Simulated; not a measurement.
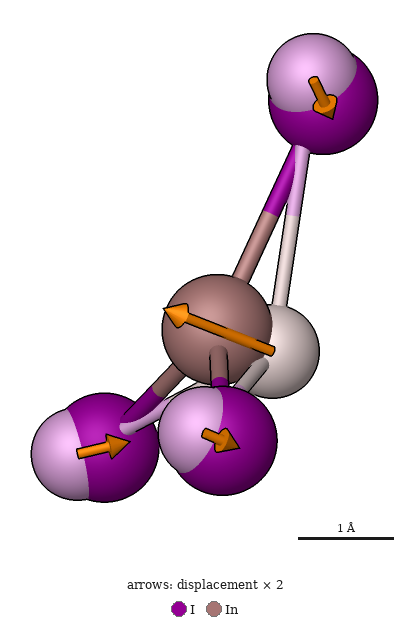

A relaxation of InI₃ (coarse preliminary run). The starting structure is drawn faded, the final one solid; orange arrows show the displacements, 2 times their true length. The two geometries are superimposed by the best rigid fit.

The picture is a ball-and-stick view, seen from a free direction.

The start comes from a force field.

Method: RKS PBE-D4/def2-SVP. (force threshold 0.03 eV/Å; at most 200 steps)

Which element moves most?

Indium: up to 0.70 Å, against 0.30 Å for iodine.

What happened in the run?

The energy falls by 94.8 kJ/mol in 4 geometry steps. Largest force component: 1.5 eV/Å at the start, 0.011 eV/Å at the end. The largest move after the best rigid fit is that of the In atom, 0.70 Å. By element the largest moves are In 0.70 Å, I 0.30 Å. Near-neighbour distances that change, for instance: I–In 3.047 → 2.683 Å, I–In 2.896 → 2.684 Å, I–In 2.874 → 2.683 Å. Bond angles that change, for instance: I–In–I 105.1° → 119.8°, I–In–I 106.0° → 119.9°.

A run of the calculation behind this (4 atoms in its input) took 9 s of wall time on 4 threads of Intel Xeon at 2.7 GHz. Command: `dft run in.yaml --threads 4 --pin off --events-out ev --progress --plain --max-ram 10444MiB`. The host was shared, so the time is rough. The program was a development build.
